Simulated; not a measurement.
## Geometry relaxation, with input and output: C2H8FNSi (part 1 of 2)

C2H8FNSi, SMILES C[SiH2]NCF, computed with RKS PBE-D4/STO-3G.

It belongs to a series of runs on one base structure; here: start relaxed. Figures and captions count atoms from 1; the log counts them from 0 in places.

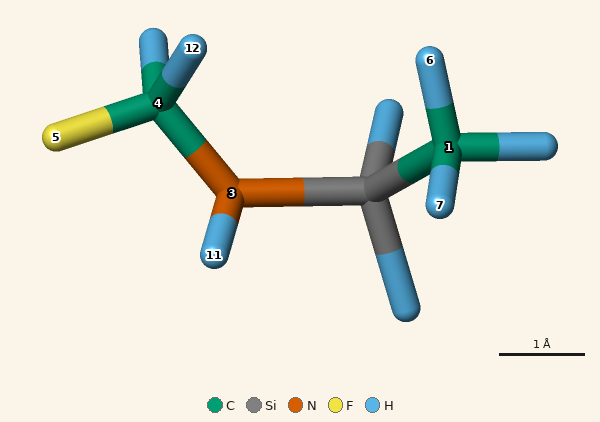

*The input geometry (stick view, seen at a tilt; atoms are numbered from 1 in the order of the input).*

### Results in brief

- outcome: converged
- total energy: −14101.2955 eV
- mean-field energy: −14101.0552 eV
- largest force (length of the vector) at the end: 0.016 eV/Å
- hardware: 1 thread of Arm Neoverse V2, 24 GiB of memory available, shared host
- wall time: 18 s
- peak memory: 0.14 GiB

### Input file
```yaml
crystal:
  periodic: [false, false, false]
  atoms:
    - { symbol: C, position_ang: [-1.0571, 0.8979, 1.1489] }
    - { symbol: Si, position_ang: [0.145, 1.0951, -0.2054] }
    - { symbol: "N", position_ang: [0.9943, -0.3336, -0.4086] }
    - { symbol: C, position_ang: [0.5576, -1.5626, -0.8969] }
    - { symbol: F, position_ang: [1.4605, -2.5155, -0.7759] }
    - { symbol: H, position_ang: [-1.8307, 0.1686, 0.9161] }
    - { symbol: H, position_ang: [-0.6091, 0.7075, 2.1007] }
    - { symbol: H, position_ang: [-1.6246, 1.893, 1.2576] }
    - { symbol: H, position_ang: [-0.5036, 1.3996, -1.4566] }
    - { symbol: H, position_ang: [1.1244, 2.1632, 0.1432] }
    - { symbol: H, position_ang: [1.5563, -0.5495, 0.4596] }
    - { symbol: H, position_ang: [-0.3609, -1.9104, -0.2991] }
    - { symbol: H, position_ang: [0.1683, -1.488, -1.9688] }
basis:
  gaussian: { orbitals: STO-3G }
hamiltonian:
  xc: pbe
  dispersion: d4
relax:
  f_tol: 0.02
  max_steps: 40
scf:
  lower_state_search: "off"
```

Launched with:
```bash
dft run input.yaml --threads 1 --pin off --max-ram 2048MiB --backend cpu --events-out ev --progress --plain --runs-dir out
```

### Output
```
The last accepted step is kept in [file] (removed where the run ends without a failure and the disk answers)
Engine: dft, aarch64-unknown-linux-gnu
Functional definition: PBE
  parameter kappa = 0.804
  parameter beta = 0.06672455060314922
  exchange = pbe_x(kappa = kappa, mu = beta*pi^2/3)
  correlation = pbe_c(beta = beta)
these checks for a lower state are left out or cut short: stability, starts, cluster_reference, orbital_swaps, neighbouring_geometries, increment
545 factors; integrals over basis functions are off by at most 1.1e-5 eV
mean field evaluation 1: about -14098.1215 eV, gradient 2.7e1 eV
mean field evaluation 2: about -14097.7868 eV, gradient 3.0e1 eV
mean field evaluation 4: about -14100.1870 eV, gradient 8.6e-1 eV
mean field evaluation 8: about -14100.0785 eV, gradient 1.3e-2 eV
mean field -14100.07851979 eV, -518.1683282259 hartree, gradient 5.3e-6 eV, S^2 0.000000; 0 other end points of the search recorded, 0 dependent functions left out
the calculation of the forces begins
reference -14100.07854288 eV, -518.1683290743 hartree; 25, 25 occupied and 12, 12 virtual orbitals, 545 factors
relax step   1: F+E_penalty+E_count = -14100.32379434 eV  Δ(F+E_penalty+E_count) = +0.000e0 eV  max|allowed force component| = 5.679e0 eV/Å  Δτ_max = 0.0000 Å  (13 SCF iters, accepted)
these checks for a lower state are left out or cut short: stability, starts, cluster_reference, orbital_swaps, neighbouring_geometries, increment
545 factors; integrals over basis functions are off by at most 9.2e-6 eV
mean field evaluation 16: about -14100.7213 eV, gradient 6.8e0 eV
mean field -14100.84630847 eV, -518.1965439394 hartree, gradient 3.6e-6 eV, S^2 0.000000; 0 other end points of the search recorded, 0 dependent functions left out
the calculation of the forces begins
reference -14100.84633208 eV, -518.1965448069 hartree; 25, 25 occupied and 12, 12 virtual orbitals, 545 factors
relax step   2: F+E_penalty+E_count = -14101.08524941 eV  Δ(F+E_penalty+E_count) = -7.615e-1 eV  max|allowed force component| = 1.960e0 eV/Å  Δτ_max = 0.1746 Å  (16 SCF iters, accepted)
these checks for a lower state are left out or cut short: stability, starts, cluster_reference, orbital_swaps, neighbouring_geometries, increment
545 factors; integrals over basis functions are off by at most 9.4e-6 eV
mean field -14100.97462720 eV, -518.2012595658 hartree, gradient 3.0e-6 eV, S^2 0.000000; 0 other end points of the search recorded, 0 dependent functions left out
the calculation of the forces begins
reference -14100.97465069 eV, -518.2012604291 hartree; 25, 25 occupied and 12, 12 virtual orbitals, 545 factors
relax step   3: F+E_penalty+E_count = -14101.21113546 eV  Δ(F+E_penalty+E_count) = -1.259e-1 eV  max|allowed force component| = 3.794e-1 eV/Å  Δτ_max = 0.1508 Å  (16 SCF iters, accepted)
these checks for a lower state are left out or cut short: stability, starts, cluster_reference, orbital_swaps, neighbouring_geometries, increment
545 factors; integrals over basis functions are off by at most 1.3e-5 eV
mean field evaluation 32: about -14101.0201 eV, gradient 2.9e-1 eV
mean field -14101.02057649 eV, -518.2029481709 hartree, gradient 4.1e-6 eV, S^2 0.000000; 0 other end points of the search recorded, 0 dependent functions left out
the calculation of the forces begins
reference -14101.02059963 eV, -518.2029490215 hartree; 25, 25 occupied and 12, 12 virtual orbitals, 545 factors
relax step   4: F+E_penalty+E_count = -14101.25876366 eV  Δ(F+E_penalty+E_count) = -4.763e-2 eV  max|allowed force component| = 6.898e-1 eV/Å  Δτ_max = 0.1434 Å  (16 SCF iters, accepted)
these checks for a lower state are left out or cut short: stability, starts, cluster_reference, orbital_swaps, neighbouring_geometries, increment
545 factors; integrals over basis functions are off by at most 1.7e-5 eV
mean field -14101.04104607 eV, -518.2037004143 hartree, gradient 3.1e-6 eV, S^2 0.000000; 0 other end points of the search recorded, 0 dependent functions left out
the calculation of the forces begins
reference -14101.04106924 eV, -518.2037012656 hartree; 25, 25 occupied and 12, 12 virtual orbitals, 545 factors
relax step   5: F+E_penalty+E_count = -14101.28011380 eV  Δ(F+E_penalty+E_count) = -2.135e-2 eV  max|allowed force component| = 3.730e-1 eV/Å  Δτ_max = 0.1471 Å  (17 SCF iters, accepted)
these checks for a lower state are left out or cut short: stability, starts, cluster_reference, orbital_swaps, neighbouring_geometries, increment
545 factors; integrals over basis functions are off by at most 1.6e-5 eV
mean field -14101.04997744 eV, -518.2040286361 hartree, gradient 2.4e-6 eV, S^2 0.000000; 0 other end points of the search recorded, 0 dependent functions left out
the calculation of the forces begins
reference -14101.05000068 eV, -518.2040294901 hartree; 25, 25 occupied and 12, 12 virtual orbitals, 545 factors
relax step   6: F+E_penalty+E_count = -14101.28892633 eV  Δ(F+E_penalty+E_count) = -8.813e-3 eV  max|allowed force component| = 1.769e-1 eV/Å  Δτ_max = 0.0422 Å  (18 SCF iters, accepted)
these checks for a lower state are left out or cut short: stability, starts, cluster_reference, orbital_swaps, neighbouring_geometries, increment
545 factors; integrals over basis functions are off by at most 1.5e-5 eV
mean field -14101.05315400 eV, -518.2041453725 hartree, gradient 2.3e-6 eV, S^2 0.000000; 0 other end points of the search recorded, 0 dependent functions left out
the calculation of the forces begins
reference -14101.05317732 eV, -518.2041462295 hartree; 25, 25 occupied and 12, 12 virtual orbitals, 545 factors
relax step   7: F+E_penalty+E_count = -14101.29261602 eV  Δ(F+E_penalty+E_count) = -3.690e-3 eV  max|allowed force component| = 7.568e-2 eV/Å  Δτ_max = 0.0607 Å  (17 SCF iters, accepted)
these checks for a lower state are left out or cut short: stability, starts, cluster_reference, orbital_swaps, neighbouring_geometries, increment
545 factors; integrals over basis functions are off by at most 2.8e-5 eV
mean field evaluation 64: about -14101.0546 eV, gradient 2.3e-6 eV
mean field -14101.05461940 eV, -518.2041992250 hartree, gradient 2.3e-6 eV, S^2 0.000000; 0 other end points of the search recorded, 0 dependent functions left out
the calculation of the forces begins
reference -14101.05464280 eV, -518.2042000848 hartree; 25, 25 occupied and 12, 12 virtual orbitals, 545 factors
relax step   8: F+E_penalty+E_count = -14101.29478340 eV  Δ(F+E_penalty+E_count) = -2.167e-3 eV  max|allowed force component| = 7.091e-2 eV/Å  Δτ_max = 0.1008 Å  (17 SCF iters, accepted)
these checks for a lower state are left out or cut short: stability, starts, cluster_reference, orbital_swaps, neighbouring_geometries, increment
545 factors; integrals over basis functions are off by at most 3.4e-5 eV
mean field -14101.05510283 eV, -518.2042169905 hartree, gradient 2.3e-6 eV, S^2 0.000000; 0 other end points of the search recorded, 0 dependent functions left out
the calculation of the forces begins
reference -14101.05512624 eV, -518.2042178508 hartree; 25, 25 occupied and 12, 12 virtual orbitals, 545 factors
relax step   9: F+E_penalty+E_count = -14101.29536623 eV  Δ(F+E_penalty+E_count) = -5.828e-4 eV  max|allowed force component| = 3.788e-2 eV/Å  Δτ_max = 0.0322 Å  (18 SCF iters, accepted)
these checks for a lower state are left out or cut short: stability, starts, cluster_reference, orbital_swaps, neighbouring_geometries, increment
545 factors; integrals over basis functions are off by at most 3.7e-5 eV
mean field -14101.05512907 eV, -518.2042179548 hartree, gradient 2.4e-6 eV, S^2 0.000000; 0 other end points of the search recorded, 0 dependent functions left out
the calculation of the forces begins
reference -14101.05515247 eV, -518.2042188148 hartree; 25, 25 occupied and 12, 12 virtual orbitals, 545 factors
relax step  10: F+E_penalty+E_count = -14101.29547247 eV  Δ(F+E_penalty+E_count) = -1.062e-4 eV  max|allowed force component| = 1.310e-2 eV/Å  Δτ_max = 0.0134 Å  (18 SCF iters, accepted)
```

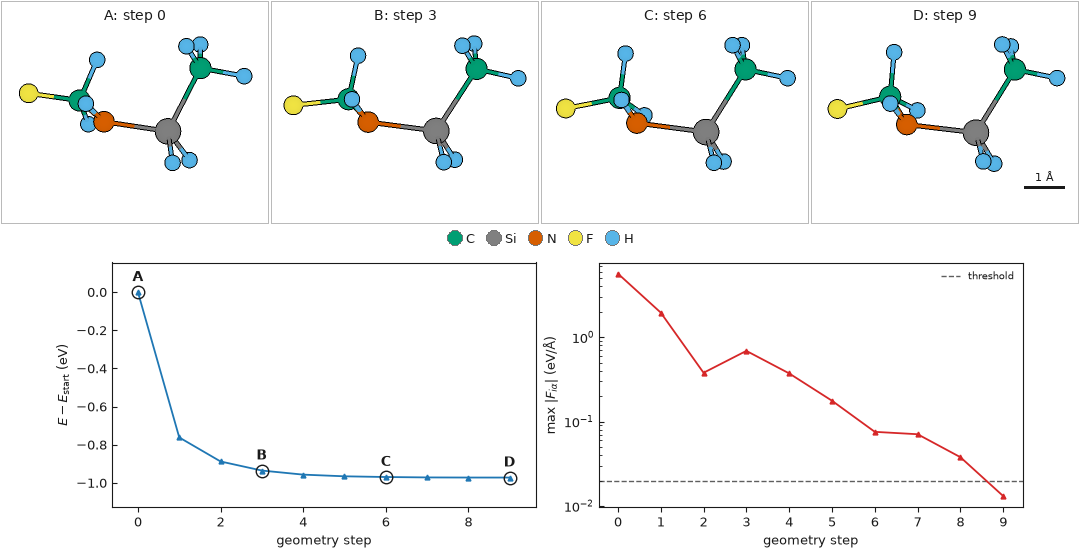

*Frames of the relaxation (ball-and-stick view, seen at a tilt) above the curves, on which the letters mark them (the first geometry is step 0 here and step 1 in the log).*

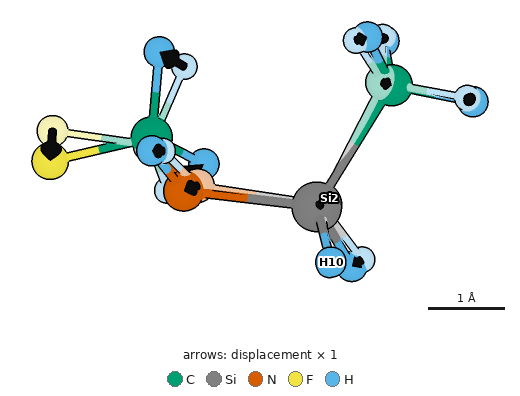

*Start (faint) and end (solid) with the displacements as black arrows, at true length (ball-and-stick view, seen at a tilt). The two geometries are laid on each other by the best rigid fit.*

The energy falls by 0.972 eV in 9 geometry steps. Largest force component: 5.7 eV/Å at the start, 0.013 eV/Å at the end. The largest moves after the best rigid fit, 0.61 Å, are those of F5 and H13. Largest moves by element: H 0.61 Å, F 0.61 Å, N 0.25 Å, C 0.15 Å, Si 0.08 Å. Among the contacts that change: N3–C4 1.393 → 1.508 Å, Si2–N3 1.674 → 1.784 Å, C4–F5 1.318 → 1.412 Å, C1–Si2 1.822 → 1.889 Å. Among the angles that change: Si2–N3–C4 129.5° → 115.4°, C1–Si2–N3 109.4° → 115.0°, N3–C4–H13 112.2° → 107.0°. (Atoms are counted from 1 in the order of the input.)

```
Total energy: -14101.29549587 eV, -518.2130512718 hartree
Atom 0 at    -1.168388     0.966658     1.068076 Å, force    -0.001136     0.001791    -0.004843 eV/Å
Atom 1 at     0.235143     1.100983    -0.189405 Å, force     0.005385     0.005427     0.005672 eV/Å
Atom 2 at     1.237564    -0.364698    -0.361718 Å, force    -0.003583    -0.013104     0.008794 eV/Å
Atom 3 at     0.503996    -1.600610    -0.817943 Å, force     0.004072     0.011946    -0.004195 eV/Å
Atom 4 at     1.411303    -2.524115    -1.380708 Å, force     0.001529    -0.004925    -0.001791 eV/Å
Atom 5 at    -1.881239     0.170233     0.797685 Å, force    -0.002164    -0.000714     0.000870 eV/Å
Atom 6 at    -0.789738     0.750090     2.080781 Å, force     0.001435    -0.000788    -0.001155 eV/Å
Atom 7 at    -1.730649     1.914452     1.118339 Å, force     0.000605    -0.000992    -0.000015 eV/Å
Atom 8 at    -0.330315     1.373677    -1.503296 Å, force    -0.001817    -0.000617     0.001738 eV/Å
Atom 9 at     1.133526     2.172883     0.218551 Å, force    -0.001302     0.001728    -0.001655 eV/Å
Atom 10 at     1.719338    -0.605908     0.550359 Å, force     0.002099     0.005158    -0.002229 eV/Å
```
